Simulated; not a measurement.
Geometry relaxation, with input and output: GeClF4

The run: geometry relaxation of GeClF4, multiplicity 2. Method and program: UKS PBE0-D4/def2-SVP.

The input holds or restrains some coordinates. It belongs to a series of runs on one base structure; here: pulled along the bonds that form and break, towards end A. Figures and captions count atoms from 1; the log counts them from 0 in places.

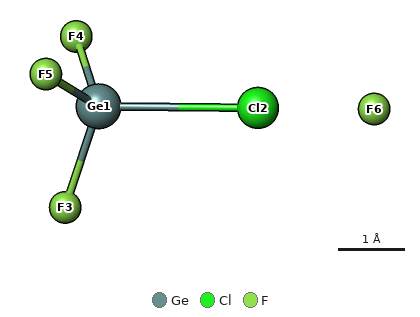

**Figure 1.** The starting structure (ball-and-stick view, seen at a tilt; atoms are numbered from 1 in the order of the input). Sticks mark near contacts. Bond lengths as drawn: Cl–Ge 2.47 Å and F–Ge 1.68 Å.

Key numbers:

```tsv
quantity	value
outcome	converged under the restraints of the input
total energy	−79867.9588 eV
mean-field energy	−79867.8477 eV
⟨S²⟩	0.751
largest force (length of the vector) at the end, held atoms and coordinates included	1.322 eV/Å
hardware	4 threads of Arm Neoverse V2, 24 GiB of memory available, shared host
wall time	35 s (CPU time 2.2 min)
peak memory	0.44 GiB
```

The input:
```yaml
crystal:
  periodic: [false, false, false]
  atoms:
    - { symbol: Ge, position_ang: [0.0, 0.0, 0.0] }
    - { symbol: Cl, position_ang: [0.0, 0.0, 2.47] }
    - { symbol: F, position_ang: [1.5842, 0.0, -0.5594] }
    - { symbol: F, position_ang: [-0.7913, 1.3709, -0.5594] }
    - { symbol: F, position_ang: [-0.7913, -1.3709, -0.5594] }
    - { symbol: F, position_ang: [0.0, 0.0, 4.27] }
magnetization:
  spin_polarized: true
  initial_magnetization: 1
basis:
  gaussian: { orbitals: def2-SVP }
hamiltonian:
  xc: pbe0
  dispersion: d4
relax:
  f_tol: 0.15
  max_steps: 25
  restrain:
    - { distance: [1, 5], at: 2.7, k: 30.0 }
    - { distance: [0, 1], at: 2.22, k: 30.0 }
output:
  orbitals: {}
```

Launch command:
```bash
dft run input.yaml --threads 4 --pin off --max-ram 5120MiB --backend cpu --events-out ev --progress --plain --runs-dir out
```

Log:
```
The last accepted step is kept in [file] (removed where the run ends without a failure and the disk answers)
Engine: dft, aarch64-unknown-linux-gnu
Functional definition: PBE0
  parameter a = 0.25
  parameter kappa = 0.804
  parameter beta = 0.06672455060314922
  exchange = (1 - a)*pbe_x(kappa = kappa, mu = beta*pi^2/3) + a*exact_x
  correlation = pbe_c(beta = beta)
1060 factors; integrals over basis functions are off by at most 3.8e-4 eV
mean field evaluation 1: about -79860.8398 eV, gradient 4.1e1 eV
mean field evaluation 2: about -79847.4707 eV, gradient 7.6e1 eV
mean field evaluation 4: about -79866.5682 eV, gradient 4.8e0 eV
mean field evaluation 8: about -79866.6983 eV, gradient 9.4e-2 eV
mean field evaluation 16: about -79866.6984 eV, gradient 2.8e-4 eV
mean field -79866.69837041 eV, -2935.0470295201 hartree, gradient 1.8e-5 eV, S^2 0.770179; 2 other end points of the search recorded, 0 dependent functions left out
the calculation of the forces begins
reference -79866.69839060 eV, -2935.0470302619 hartree; 43, 42 occupied and 63, 64 virtual orbitals, 1060 factors
relax step   1: F+E_penalty+E_count = -79866.81035533 eV  Δ(F+E_penalty+E_count) = +0.000e0 eV  max|allowed force component| = 2.945e0 eV/Å  E_restraint = 13.08750000 eV  max|allowed force component, restraints' pulls added| = 3.745e1 eV/Å  Δτ_max = 0.0000 Å  (49 SCF iters, accepted)
  distance Cl 1 - F 5 = 1.8000 Å
  distance Ge 0 - Cl 1 = 2.4700 Å
these checks for a lower state are left out or cut short: starts, cluster_reference, orbital_swaps, neighbouring_geometries, increment
1060 factors; integrals over basis functions are off by at most 4.5e-4 eV
mean field evaluation 32: about -79867.5858 eV, gradient 1.3e-1 eV
mean field -79867.58593658 eV, -2935.0796469753 hartree, gradient 1.5e-5 eV, S^2 0.754902; 0 other end points of the search recorded, 0 dependent functions left out
the calculation of the forces begins
reference -79867.58595612 eV, -2935.0796476933 hartree; 43, 42 occupied and 63, 64 virtual orbitals, 1060 factors
relax step   2: F+E_penalty+E_count = -79867.69951388 eV  Δ(F+E_penalty+E_count) = -8.892e-1 eV  max|allowed force component| = 2.600e0 eV/Å  E_restraint = 4.61389168 eV  max|allowed force component, restraints' pulls added| = 1.996e1 eV/Å  Δτ_max = 0.1934 Å  (62 SCF iters, accepted)
  distance Cl 1 - F 5 = 2.1459 Å
  distance Ge 0 - Cl 1 = 2.2445 Å
these checks for a lower state are left out or cut short: starts, cluster_reference, orbital_swaps, neighbouring_geometries, increment
1061 factors; integrals over basis functions are off by at most 3.9e-4 eV
mean field -79867.87153818 eV, -2935.0901426402 hartree, gradient 2.1e-7 eV, S^2 0.751445; 0 other end points of the search recorded, 0 dependent functions left out
the calculation of the forces begins
reference -79867.87155762 eV, -2935.0901433548 hartree; 43, 42 occupied and 63, 64 virtual orbitals, 1061 factors
relax step   3: F+E_penalty+E_count = -79867.98525734 eV  Δ(F+E_penalty+E_count) = -2.857e-1 eV  max|allowed force component| = 6.559e-1 eV/Å  E_restraint = 0.79471750 eV  max|allowed force component, restraints' pulls added| = 6.182e0 eV/Å  Δτ_max = 0.1949 Å  (109 SCF iters, accepted)
  distance Cl 1 - F 5 = 2.4987 Å
  distance Ge 0 - Cl 1 = 2.1084 Å
these checks for a lower state are left out or cut short: starts, cluster_reference, orbital_swaps, neighbouring_geometries, increment
1061 factors; integrals over basis functions are off by at most 4.4e-4 eV
mean field evaluation 64: about -79867.8483 eV, gradient 5.7e-8 eV
mean field -79867.84829661 eV, -2935.0892885285 hartree, gradient 1.7e-8 eV, S^2 0.751229; 0 other end points of the search recorded, 0 dependent functions left out
the calculation of the forces begins
reference -79867.84831621 eV, -2935.0892892489 hartree; 43, 42 occupied and 63, 64 virtual orbitals, 1061 factors
relax step   4: F+E_penalty+E_count = -79867.95974021 eV  Δ(F+E_penalty+E_count) = +2.552e-2 eV  max|allowed force component| = 1.542e0 eV/Å  E_restraint = 0.03732783 eV  max|allowed force component, restraints' pulls added| = 5.349e-1 eV/Å  Δτ_max = 0.1981 Å  (113 SCF iters, accepted)
  distance Cl 1 - F 5 = 2.6829 Å
  distance Ge 0 - Cl 1 = 2.1731 Å
these checks for a lower state are left out or cut short: starts, cluster_reference, orbital_swaps, neighbouring_geometries, increment
1061 factors; integrals over basis functions are off by at most 4.4e-4 eV
mean field -79867.84772726 eV, -2935.0892676052 hartree, gradient 4.7e-6 eV, S^2 0.751213; 0 other end points of the search recorded, 0 dependent functions left out
the calculation of the forces begins
reference -79867.84774686 eV, -2935.0892683256 hartree; 43, 42 occupied and 63, 64 virtual orbitals, 1061 factors
relax step   5: F+E_penalty+E_count = -79867.95877974 eV  Δ(F+E_penalty+E_count) = +9.605e-4 eV  max|allowed force component| = 1.322e0 eV/Å  E_restraint = 0.02794728 eV  max|allowed force component, restraints' pulls added| = 8.746e-2 eV/Å  Δτ_max = 0.0326 Å  (111 SCF iters, accepted)
  distance Cl 1 - F 5 = 2.7007 Å
  distance Ge 0 - Cl 1 = 2.1768 Å
1061 factors; integrals over basis functions are off by at most 4.4e-4 eV
mean field evaluation 96: about -79863.9518 eV, gradient 3.0e1 eV
mean field evaluation 128: about -79867.7811 eV, gradient 4.5e0 eV
```

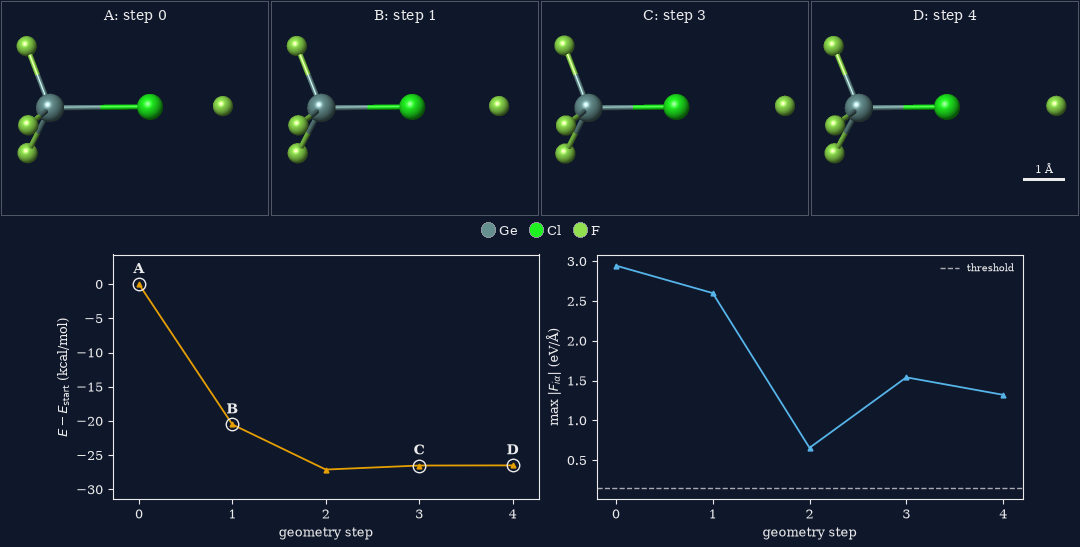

**Figure 2.** Frames of the restrained relaxation (ball-and-stick view, seen at a tilt) above the curves, on which the letters mark them (the first geometry is step 0 here and step 1 in the log).

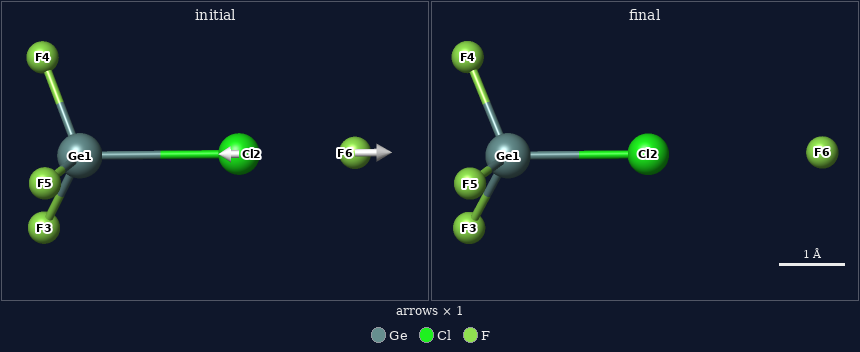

**Figure 3.** Before (left) and after (right) the restrained relaxation, at one scale (ball-and-stick view, seen at a tilt). The white arrows give the displacements, at true length. The energy falls by 26.5 kcal/mol in 4 geometry steps. The largest force component goes from 2.9 to 1.3 eV/Å. The atom that moves furthest after the best rigid fit is F6 (0.58 Å). By element the largest moves are F 0.58 Å, Cl 0.32 Å, Ge 0.03 Å. Among the contacts that change: Ge1–Cl2 2.470 → 2.177 Å, Ge1–F3 1.680 → 1.700 Å. (Atoms are counted from 1 in the order of the input.)

```
mean field -79867.84772726 eV, -2935.0892676052 hartree, gradient 4.7e-6 eV, S^2 0.751213; 5 other end points of the search recorded, 0 dependent functions left out
the calculation of the forces begins
reference -79867.84774686 eV, -2935.0892683256 hartree; 43, 42 occupied and 63, 64 virtual orbitals, 1061 factors
Total energy: -79867.95879934 eV, -2935.0933494290 hartree
Atom 0 at     0.000227    -0.000000    -0.029433 Å, force    -0.000194    -0.000000     1.321880 eV/Å
Atom 1 at    -0.000392    -0.000000     2.147408 Å, force    -0.000235     0.000000    -1.318621 eV/Å
Atom 2 at     1.589015     0.000000    -0.634185 Å, force     0.087457    -0.000000    -0.007789 eV/Å
Atom 3 at    -0.793831     1.375762    -0.635061 Å, force    -0.043608     0.075405    -0.007487 eV/Å
Atom 4 at    -0.793831    -1.375762    -0.635061 Å, force    -0.043608    -0.075405    -0.007487 eV/Å
Atom 5 at     0.000412     0.000000     4.848131 Å, force     0.000188    -0.000000     0.019505 eV/Å
Dipole moment:    -0.000140    -0.000000     0.100202 e Å
```

Trajectory as extended XYZ (Å, eV, eV/Å), 5 frames, from step=1 to step=5:
```
6
Properties=species:S:1:pos:R:3:forces:R:3 step=1 energy=-79866.81035
Ge    0.0000    0.0000    0.0000    0.0433   0.0000   2.5472
Cl    0.0000    0.0000    2.4700    0.0001   0.0000  -2.9452
F     1.5842    0.0000   -0.5594    0.8538   0.0000  -0.3148
F    -0.7913    1.3709   -0.5594   -0.4485   0.7772  -0.3302
F    -0.7913   -1.3709   -0.5594   -0.4485  -0.7772  -0.3302
F     0.0000    0.0000    4.2700   -0.0001   0.0000   1.3733
6
Properties=species:S:1:pos:R:3:forces:R:3 step=2 energy=-79867.69951
Ge    0.0002    0.0000    0.0321    0.0219   0.0000   1.9764
Cl    0.0000    0.0000    2.2766    0.0001   0.0000  -2.6003
F     1.5879    0.0000   -0.5564    0.2633   0.0000  -0.0562
F    -0.7932    1.3744   -0.5565   -0.1427   0.2477  -0.0646
F    -0.7932   -1.3744   -0.5565   -0.1427  -0.2477  -0.0646
F     0.0000    0.0000    4.4225    0.0001   0.0000   0.8093
6
Properties=species:S:1:pos:R:3:forces:R:3 step=3 energy=-79867.98526
Ge    0.0004    0.0000    0.0103    0.0060   0.0000   0.6559
Cl    0.0000    0.0000    2.1187    0.0002   0.0000  -0.1788
F     1.5958    0.0000   -0.5614    0.2250   0.0000  -0.2047
F    -0.7973    1.3814   -0.5616   -0.1156   0.2014  -0.2075
F    -0.7973   -1.3814   -0.5616   -0.1156  -0.2014  -0.2075
F     0.0000    0.0000    4.6174    0.0001   0.0000   0.1426
6
Properties=species:S:1:pos:R:3:forces:R:3 step=4 energy=-79867.95974
Ge    0.0004    0.0000   -0.0406    0.0006   0.0000   1.5417
Cl    0.0000    0.0000    2.1326    0.0002   0.0000  -1.2119
F     1.5989    0.0000   -0.6150    0.0785   0.0000  -0.1169
F    -0.7989    1.3843   -0.6153   -0.0397   0.0695  -0.1174
F    -0.7989   -1.3843   -0.6153   -0.0397  -0.0695  -0.1174
F     0.0000    0.0000    4.8155    0.0001   0.0000   0.0220
6
Properties=species:S:1:pos:R:3:forces:R:3 step=5 energy=-79867.95878
Ge    0.0002    0.0000   -0.0294   -0.0002   0.0000   1.3219
Cl   -0.0004    0.0000    2.1474   -0.0002   0.0000  -1.3186
F     1.5890    0.0000   -0.6342    0.0875   0.0000  -0.0078
F    -0.7938    1.3758   -0.6351   -0.0436   0.0754  -0.0075
F    -0.7938   -1.3758   -0.6351   -0.0436  -0.0754  -0.0075
F     0.0004    0.0000    4.8481    0.0002   0.0000   0.0195
```

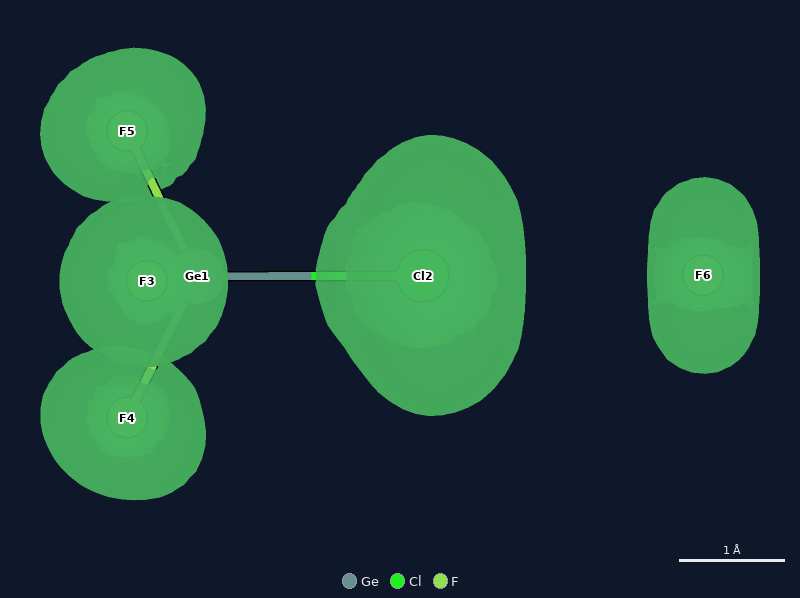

**Figure 4.** Isosurface of the ELF at 0.75 (green), seen face on. Core shells and regions of very low density are left out. Values along some short contacts: Cl2···F6 (2.70 Å): the ELF is only about 0.05 between them; a non-bonded, intermolecular contact. Ge–F (1.70 Å): the ELF peaks at about 0.80 in the valence shell of F, 0.5 Å from its nucleus, and is about 0.25 at the midpoint.

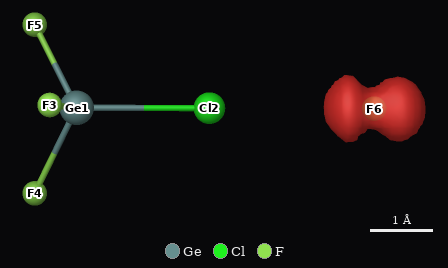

**Figure 5.** Isosurface of the spin density (α minus β) at +0.2 e/Å³ (red), seen face on. The unpaired spin (1 electron) lies mostly on F6 (about 1.0), in electrons by Hirshfeld's partition.

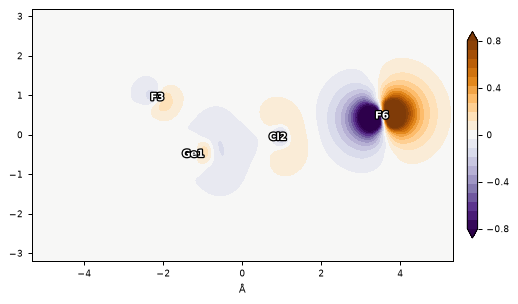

**Figure 6.** The LUMO (β) on the plane of atoms Cl2, Ge1 and F3 (values in Å⁻³ᐟ²; the overall sign is arbitrary). It lies mainly on F6 (95 %). Its energy is −6.23 eV.
